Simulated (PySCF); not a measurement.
**Geometry relaxation of BSi3NH10O (part 1 of 2)**

System: BSi3NH10O, SMILES N[SiH2]OB([SiH3])[SiH3].
Method: PBE0-D3(BJ)/def2-SVP geometry optimisation, gas phase (PySCF 2.14.0).

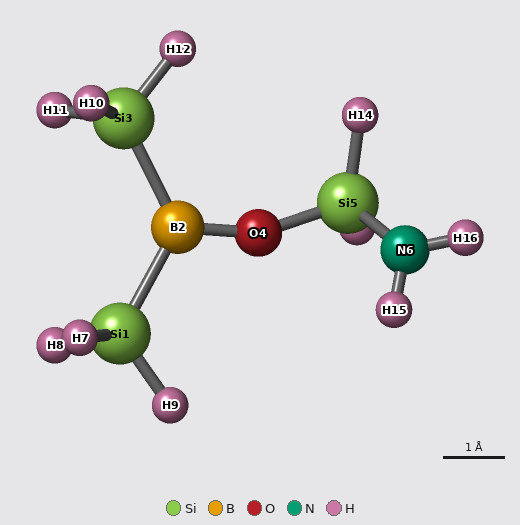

Figure 1. The starting structure (ball-and-stick view, seen on its broad side; atoms are numbered from 1 in the order of the input). Bond lengths as drawn: B–O 1.36 Å, B–Si 2.00 to 2.01 Å, H–N 1.01 to 1.02 Å, H–Si 1.44 to 1.48 Å, N–Si 1.72 Å and O–Si 1.58 Å.

Input:
```
{"job": {"xc": "PBE0", "basis": "def2-SVP", "d3": "d3bj", "grid": 2, "kind": "geom", "shake": 0.01}, "charge": 0, "multiplicity": 1}
Si    -0.999917    -2.166736     0.805068
B     -0.746716    -0.335120     0.019410
Si    -2.231967     0.984014    -0.239366
O      0.527444    -0.022414    -0.339828
Si     1.723583     0.858097    -0.892366
N      2.852947     0.828829     0.409879
H     -1.617221    -2.112378     2.142988
H     -1.904203    -2.982293    -0.006958
H      0.200688    -2.941772     0.982858
H     -2.848596     1.379361     1.047444
H     -3.313590     0.460175    -1.058516
H     -1.813895     2.253534    -0.865521
H      2.041603     0.187408    -2.140741
H      1.380411     2.278034    -1.069880
H      3.037847    -0.060026     0.880180
H      3.700130     1.379972     0.347494
```

The first line tells a small driver script what to run in PySCF; the rest is the geometry in Å.

Run on 1 CPU thread, shared host.

Launched with:
```bash
OMP_NUM_THREADS=1 python <driver script> task.json out
```

What the program printed:
```
step   0  E = -1028.44066408  max force = 0.060931
step   1  E = -1028.45261927  max force = 0.008636
step   2  E = -1028.45321617  max force = 0.004233
step   3  E = -1028.45376203  max force = 0.004313
step   4  E = -1028.45435754  max force = 0.005744
step   5  E = -1028.45493198  max force = 0.004825
step   6  E = -1028.45535975  max force = 0.002730
step   7  E = -1028.45582508  max force = 0.003567
step   8  E = -1028.45619634  max force = 0.004239
step   9  E = -1028.45658718  max force = 0.005218
step  10  E = -1028.45699026  max force = 0.003405
step  11  E = -1028.45731634  max force = 0.002254
step  12  E = -1028.45758865  max force = 0.002463
step  13  E = -1028.45767954  max force = 0.001656
step  14  E = -1028.45776808  max force = 0.000931
step  15  E = -1028.45779839  max force = 0.001167
step  16  E = -1028.45785141  max force = 0.001516
step  17  E = -1028.45791488  max force = 0.001973
step  18  E = -1028.45799687  max force = 0.001659
step  19  E = -1028.45809135  max force = 0.001704
step  20  E = -1028.45815544  max force = 0.001485
step  21  E = -1028.45820303  max force = 0.001176
step  22  E = -1028.45822900  max force = 0.001083
step  23  E = -1028.45824086  max force = 0.000760
step  24  E = -1028.45824604  max force = 0.000386
optimisation converged
```

Trajectory as extended XYZ (Å, eV, eV/Å), 25 frames, from step=0 to step=24:
```
16
Properties=species:S:1:pos:R:3:forces:R:3 step=0 energy=-27985.29591
Si   -0.9999   -2.1667    0.8051   -0.5885   0.2721   0.2109
B    -0.7467   -0.3351    0.0194    1.1702   0.1054  -0.2418
Si   -2.2320    0.9840   -0.2394    0.0367   0.5016   0.2662
O     0.5274   -0.0224   -0.3398   -3.1332  -1.8117   1.1589
Si    1.7236    0.8581   -0.8924    2.0733   1.5129   0.2056
N     2.8529    0.8288    0.4099    0.2173  -0.3112  -0.0163
H    -1.6172   -2.1124    2.1430   -0.2814   0.1486   0.4454
H    -1.9042   -2.9823   -0.0070   -0.4736  -0.3233  -0.4671
H     0.2007   -2.9418    0.9829    1.1123  -0.4955   0.0192
H    -2.8486    1.3794    1.0474   -0.1069  -0.0385   0.3963
H    -3.3136    0.4602   -1.0585   -0.6078  -0.4439  -0.4864
H    -1.8139    2.2535   -0.8655    0.2609   0.3336  -0.2440
H     2.0416    0.1874   -2.1407    0.3533  -0.1778  -0.7863
H     1.3804    2.2780   -1.0699   -0.0722   0.3780  -0.3197
H     3.0379   -0.0600    0.8802   -0.0220   0.2539  -0.2279
H     3.7001    1.3800    0.3475    0.0617   0.0957   0.0869
16
Properties=species:S:1:pos:R:3:forces:R:3 step=1 energy=-27985.62123
Si   -1.1078   -2.1933    0.8695   -0.0783   0.1949  -0.0498
B    -0.7456   -0.3427    0.0533   -0.4441  -0.0339   0.1004
Si   -2.2691    1.0118   -0.2170    0.1433  -0.0793   0.0616
O     0.5101   -0.0590   -0.2927    0.2562  -0.1247   0.0079
Si    1.7647    0.8683   -0.8668    0.2922   0.2054  -0.2460
N     2.9860    0.7994    0.3375   -0.0777   0.0400  -0.0167
H    -1.7619   -2.0697    2.2149    0.0146  -0.0148  -0.0146
H    -2.0461   -2.9777    0.0004    0.0082  -0.0136   0.0057
H     0.1608   -2.9655    1.0219    0.0664  -0.1070   0.0370
H    -2.8734    1.3586    1.1131   -0.0050   0.0189  -0.0423
H    -3.3544    0.4059   -1.0527   -0.0324   0.0136  -0.0178
H    -1.8040    2.2762   -0.8777   -0.0516   0.0081   0.0072
H     2.1087    0.2558   -2.1849   -0.0826  -0.0706   0.0129
H     1.3884    2.2935   -1.1084    0.0101  -0.0284   0.1141
H     3.2587   -0.1058    0.7026    0.0503  -0.0472   0.0055
H     3.7751    1.4356    0.3099   -0.0696   0.0388   0.0349
16
Properties=species:S:1:pos:R:3:forces:R:3 step=2 energy=-27985.63747
Si   -1.1247   -2.1936    0.8724    0.0295   0.0561  -0.0255
B    -0.7337   -0.3562    0.0509   -0.0777   0.0600  -0.0013
Si   -2.2481    1.0017   -0.2189    0.0628  -0.0248   0.0060
O     0.5306   -0.0801   -0.2986   -0.0360  -0.2177   0.0693
Si    1.7737    0.8680   -0.8750    0.0820   0.1768  -0.1087
N     2.9927    0.8066    0.3295   -0.0118  -0.0722  -0.0295
H    -1.7833   -2.0541    2.2128    0.0001   0.0027   0.0024
H    -2.0729   -2.9678    0.0051    0.0010  -0.0026  -0.0041
H     0.1257   -3.0028    1.0423   -0.0115  -0.0315   0.0153
H    -2.8524    1.3589    1.1063   -0.0076   0.0091  -0.0018
H    -3.3418    0.4017   -1.0506   -0.0073   0.0034  -0.0041
H    -1.7930    2.2666   -0.8837   -0.0233   0.0108  -0.0021
H     2.0934    0.2732   -2.2073   -0.0242  -0.0443   0.0329
H     1.3728    2.2913   -1.0655    0.0219   0.0130   0.0280
H     3.2969   -0.0971    0.6765    0.0410   0.0144  -0.0159
H     3.7542    1.4752    0.3266   -0.0389   0.0468   0.0391
16
Properties=species:S:1:pos:R:3:forces:R:3 step=3 energy=-27985.65232
Si   -1.1538   -2.2016    0.8804    0.0583  -0.0896   0.0171
B    -0.7146   -0.3857    0.0511    0.1732   0.1376  -0.0754
Si   -2.2047    0.9896   -0.2282   -0.0638   0.0334  -0.0230
O     0.5584   -0.1292   -0.2984   -0.1208  -0.2218   0.0800
Si    1.7712    0.8694   -0.8749   -0.1087   0.1233   0.0675
N     3.0085    0.8158    0.3091    0.0560  -0.1318  -0.0599
H    -1.8252   -2.0294    2.2101   -0.0108   0.0156   0.0091
H    -2.1173   -2.9541    0.0104   -0.0058   0.0077  -0.0089
H     0.0576   -3.0681    1.0829   -0.0473   0.0441  -0.0123
H    -2.8114    1.3671    1.0897   -0.0015  -0.0024   0.0208
H    -3.3092    0.3999   -1.0556    0.0139  -0.0061   0.0066
H    -1.7535    2.2511   -0.9019    0.0142  -0.0005  -0.0065
H     2.0601    0.3120   -2.2281    0.0298  -0.0157   0.0210
H     1.3302    2.2884   -0.9841    0.0201   0.0213  -0.0532
H     3.3840   -0.0790    0.6070    0.0273   0.0434  -0.0236
H     3.7100    1.5453    0.3534   -0.0340   0.0414   0.0408
16
Properties=species:S:1:pos:R:3:forces:R:3 step=4 energy=-27985.66853
Si   -1.2036   -2.2164    0.8895    0.0449  -0.1892   0.0494
B    -0.6802   -0.4314    0.0534    0.2954   0.1719  -0.1167
Si   -2.1389    0.9724   -0.2380   -0.1471   0.0842  -0.0387
O     0.6036   -0.2122   -0.2919   -0.1501  -0.1482   0.0825
Si    1.7602    0.8676   -0.8653   -0.2092   0.0151   0.1969
N     3.0366    0.8365    0.2743    0.1150  -0.1379  -0.0973
H    -1.8943   -1.9917    2.2018   -0.0142   0.0221   0.0056
H    -2.1893   -2.9274    0.0086   -0.0073   0.0175  -0.0079
H    -0.0559   -3.1574    1.1351   -0.0412   0.0884  -0.0320
H    -2.7453    1.3761    1.0724    0.0097  -0.0154   0.0293
H    -3.2559    0.3971   -1.0606    0.0307  -0.0173   0.0155
H    -1.6815    2.2252   -0.9239    0.0364  -0.0092  -0.0091
H     2.0207    0.3623   -2.2424    0.0683   0.0149   0.0001
H     1.2558    2.2685   -0.8807    0.0010   0.0202  -0.0994
H     3.5278   -0.0250    0.4903    0.0012   0.0530  -0.0215
H     3.6303    1.6472    0.4002   -0.0336   0.0297   0.0431
16
Properties=species:S:1:pos:R:3:forces:R:3 step=5 energy=-27985.68416
Si   -1.2632   -2.2353    0.8950   -0.0035  -0.1845   0.0513
B    -0.6345   -0.4857    0.0587    0.2481   0.1226  -0.1079
Si   -2.0562    0.9580   -0.2451   -0.1499   0.0971  -0.0361
O     0.6602   -0.3225   -0.2776   -0.1395   0.0063   0.0681
Si    1.7381    0.8532   -0.8456   -0.1603  -0.1113   0.2134
N     3.0685    0.8713    0.2267    0.1405  -0.0689  -0.1285
H    -1.9733   -1.9487    2.1854   -0.0096   0.0139   0.0021
H    -2.2725   -2.8884   -0.0047   -0.0029   0.0163  -0.0022
H    -0.1931   -3.2505    1.1822   -0.0059   0.0903  -0.0362
H    -2.6546    1.3886    1.0608    0.0192  -0.0205   0.0270
H    -3.1858    0.3968   -1.0602    0.0333  -0.0250   0.0180
H    -1.5825    2.1965   -0.9462    0.0275  -0.0164  -0.0068
H     1.9827    0.4064   -2.2442    0.0757   0.0356  -0.0109
H     1.1491    2.2178   -0.7754   -0.0205   0.0040  -0.0912
H     3.7001    0.0856    0.3353   -0.0236   0.0308  -0.0110
H     3.5074    1.7481    0.4778   -0.0285   0.0096   0.0509
16
Properties=species:S:1:pos:R:3:forces:R:3 step=6 energy=-27985.69580
Si   -1.2874   -2.2365    0.8957   -0.0276  -0.0817   0.0233
B    -0.6212   -0.4946    0.0631    0.0795   0.0437  -0.0617
Si   -2.0401    0.9586   -0.2471   -0.0507   0.0516  -0.0172
O     0.6777   -0.3618   -0.2627   -0.0573   0.1081   0.0362
Si    1.7320    0.8402   -0.8294   -0.0493  -0.1404   0.1181
N     3.0949    0.8781    0.1994    0.0843   0.0110  -0.1116
H    -2.0073   -1.9323    2.1773   -0.0038  -0.0022  -0.0010
H    -2.2977   -2.8713   -0.0158    0.0002   0.0048   0.0037
H    -0.2330   -3.2606    1.1925    0.0191   0.0438  -0.0192
H    -2.6294    1.3938    1.0618    0.0181  -0.0136   0.0134
H    -3.1688    0.3842   -1.0519    0.0162  -0.0207   0.0116
H    -1.5681    2.1900   -0.9609    0.0049  -0.0062  -0.0044
H     1.9847    0.4180   -2.2343    0.0341   0.0127  -0.0024
H     1.1106    2.1888   -0.7434   -0.0215  -0.0017  -0.0402
H     3.7800    0.1341    0.2532   -0.0185   0.0016  -0.0082
H     3.4632    1.7626    0.5254   -0.0278  -0.0107   0.0596
16
Properties=species:S:1:pos:R:3:forces:R:3 step=7 energy=-27985.70846
Si   -1.3052   -2.2297    0.8956   -0.0495   0.0790  -0.0215
B    -0.6223   -0.4837    0.0680   -0.1432  -0.0692   0.0075
Si   -2.0433    0.9736   -0.2518    0.0879  -0.0353   0.0142
O     0.6809   -0.3851   -0.2398    0.0723   0.1834  -0.0070
Si    1.7308    0.8202   -0.8102    0.0660  -0.1043  -0.0360
N     3.1305    0.8719    0.1643    0.0025   0.1058  -0.0733
H    -2.0370   -1.9276    2.1713    0.0030  -0.0243  -0.0018
H    -2.3035   -2.8654   -0.0277    0.0032  -0.0155   0.0094
H    -0.2353   -3.2319    1.1921    0.0361  -0.0239   0.0072
H    -2.6123    1.4109    1.0655    0.0054   0.0055  -0.0051
H    -3.1697    0.3654   -1.0316   -0.0159  -0.0022  -0.0003
H    -1.5877    2.1967   -0.9894   -0.0196   0.0041   0.0008
H     1.9981    0.4152   -2.2177   -0.0188  -0.0333   0.0139
H     1.0819    2.1554   -0.7247   -0.0050  -0.0014   0.0279
H     3.8598    0.1712    0.1544    0.0010  -0.0319  -0.0062
H     3.4245    1.7340    0.6047   -0.0254  -0.0367   0.0704
16
Properties=species:S:1:pos:R:3:forces:R:3 step=8 energy=-27985.71856
Si   -1.3211   -2.2213    0.8938   -0.0471   0.1496  -0.0431
B    -0.6226   -0.4740    0.0708   -0.2180  -0.1507   0.0450
Si   -2.0368    0.9886   -0.2567    0.1353  -0.0776   0.0276
O     0.6859   -0.4055   -0.2191    0.0926   0.2114  -0.0166
Si    1.7294    0.8028   -0.7988    0.1062  -0.0597  -0.1172
N     3.1589    0.8769    0.1254   -0.0163   0.1498  -0.0523
H    -2.0664   -1.9277    2.1638    0.0066  -0.0294  -0.0020
H    -2.3046   -2.8654   -0.0392    0.0060  -0.0224   0.0090
H    -0.2360   -3.2040    1.1940    0.0333  -0.0559   0.0215
H    -2.5801    1.4357    1.0683   -0.0048   0.0178  -0.0139
H    -3.1695    0.3538   -1.0046   -0.0331   0.0139  -0.0043
H    -1.6024    2.2027   -1.0207   -0.0278   0.0074   0.0020
H     2.0025    0.4032   -2.2060   -0.0251  -0.0472   0.0207
H     1.0502    2.1223   -0.7051    0.0044  -0.0052   0.0529
H     3.9292    0.2272    0.0503    0.0066  -0.0560  -0.0037
H     3.3736    1.6760    0.7068   -0.0188  -0.0459   0.0743
16
Properties=species:S:1:pos:R:3:forces:R:3 step=9 energy=-27985.72920
Si   -1.3373   -2.1930    0.8897   -0.0098   0.2005  -0.0593
B    -0.6351   -0.4353    0.0747   -0.2362  -0.2683   0.0905
Si   -2.0481    1.0186   -0.2720    0.1577  -0.1169   0.0459
O     0.6843   -0.4033   -0.1713    0.1209   0.2162  -0.0106
Si    1.7337    0.7906   -0.7762    0.0314   0.0133  -0.2555
N     3.2132    0.8981    0.0521    0.0176   0.1416   0.1093
H    -2.1211   -1.9391    2.1445    0.0107  -0.0175  -0.0019
H    -2.2680   -2.8845   -0.0625    0.0109  -0.0195  -0.0015
H    -0.2023   -3.1115    1.2075    0.0077  -0.0938   0.0422
H    -2.5336    1.4952    1.0656   -0.0199   0.0320  -0.0236
H    -3.1972    0.3246   -0.9376   -0.0504   0.0399  -0.0078
H    -1.6788    2.2126   -1.0972   -0.0146   0.0092  -0.0007
H     2.0275    0.3826   -2.1743   -0.0379  -0.0209  -0.0068
H     1.0049    2.0831   -0.6726    0.0108   0.0014   0.0494
H     4.0237    0.3338   -0.1588    0.0101  -0.1259  -0.0397
H     3.3244    1.4188    0.9115   -0.0091   0.0087   0.0700
16
Properties=species:S:1:pos:R:3:forces:R:3 step=10 energy=-27985.74017
Si   -1.3096   -2.1960    0.8900    0.0105   0.1203  -0.0384
B    -0.6534   -0.4279    0.0688   -0.0940  -0.1751   0.0556
Si   -2.0727    1.0171   -0.2642    0.0749  -0.0719   0.0273
O     0.6615   -0.3553   -0.1967    0.0064   0.0954  -0.0203
Si    1.7421    0.8025   -0.8038    0.0650   0.0267  -0.0892
N     3.1918    0.8656    0.0867    0.0182   0.1420  -0.0369
H    -2.0776   -1.9596    2.1576    0.0044  -0.0042  -0.0009
H    -2.2429   -2.9027   -0.0483    0.0058  -0.0098  -0.0051
H    -0.1600   -3.1053    1.1923   -0.0069  -0.0579   0.0271
H    -2.5662    1.4909    1.0715   -0.0142   0.0241  -0.0158
H    -3.2270    0.3453   -0.9449   -0.0318   0.0326  -0.0021
H    -1.6886    2.2167   -1.0753   -0.0025   0.0054  -0.0018
H     2.0364    0.3631   -2.1933   -0.0221  -0.0323   0.0241
H     1.0601    2.1239   -0.7378    0.0331  -0.0004   0.0417
H     3.9568    0.2170   -0.0443   -0.0158  -0.0338   0.0185
H     3.3396    1.4959    0.8647   -0.0309  -0.0609   0.0165
16
Properties=species:S:1:pos:R:3:forces:R:3 step=11 energy=-27985.74904
Si   -1.3030   -2.1995    0.8902    0.0284   0.0213  -0.0126
B    -0.6519   -0.4351    0.0675    0.0244  -0.1159   0.0319
Si   -2.0631    1.0131   -0.2625   -0.0224  -0.0107   0.0045
O     0.6629   -0.3454   -0.2003   -0.0617   0.0516  -0.0229
Si    1.7393    0.8134   -0.8159    0.0244   0.0133   0.0151
N     3.1868    0.8814    0.0780    0.0626   0.0810  -0.0843
H    -2.0805   -1.9635    2.1517   -0.0018   0.0115  -0.0006
H    -2.2285   -2.9131   -0.0512    0.0027   0.0028  -0.0090
H    -0.1611   -3.1171    1.2084   -0.0209  -0.0158   0.0106
H    -2.5418    1.5107    1.0701   -0.0041   0.0127  -0.0034
H    -3.2386    0.3609   -0.9279   -0.0112   0.0195   0.0052
H    -1.6742    2.2038   -1.0851    0.0107  -0.0053  -0.0049
H     2.0328    0.3630   -2.2009    0.0018  -0.0072   0.0131
H     1.0579    2.1345   -0.7450    0.0161  -0.0052   0.0123
H     3.9441    0.2226   -0.0522   -0.0214  -0.0149   0.0364
H     3.3091    1.4618    0.8980   -0.0275  -0.0388   0.0084
16
Properties=species:S:1:pos:R:3:forces:R:3 step=12 energy=-27985.75645
Si   -1.2876   -2.1974    0.8921    0.0426  -0.0883   0.0173
B    -0.6543   -0.4353    0.0643    0.1267  -0.0086   0.0002
Si   -2.0717    1.0053   -0.2648   -0.0929   0.0514  -0.0139
O     0.6592   -0.3111   -0.2029   -0.0860  -0.0109  -0.0160
Si    1.7429    0.8406   -0.8240   -0.0859  -0.0093   0.0757
N     3.2007    0.9014    0.0544    0.1058  -0.0183  -0.0604
H    -2.0924   -1.9613    2.1361   -0.0086   0.0270  -0.0037
H    -2.1857   -2.9324   -0.0597   -0.0014   0.0160  -0.0116
H    -0.1499   -3.1102    1.2462   -0.0269   0.0213  -0.0050
H    -2.5109    1.5528    1.0623    0.0106  -0.0027   0.0068
H    -3.2815    0.3677   -0.8821    0.0139  -0.0037   0.0112
H    -1.6884    2.1707   -1.1259    0.0257  -0.0126  -0.0109
H     2.0377    0.3837   -2.2048    0.0085   0.0226  -0.0169
H     1.0666    2.1626   -0.7397    0.0004   0.0031  -0.0179
H     3.9271    0.2105   -0.0898   -0.0031  -0.0192   0.0228
H     3.2784    1.3436    0.9613   -0.0294   0.0322   0.0222
```

Run time: the PBE0-D3(BJ)/def2-SVP geometry optimisation behind this (16 atoms in its input) needed 5.3 min on one thread of Arm Neoverse V1, with a peak memory of 0.76 GiB. The machine was shared with other jobs.
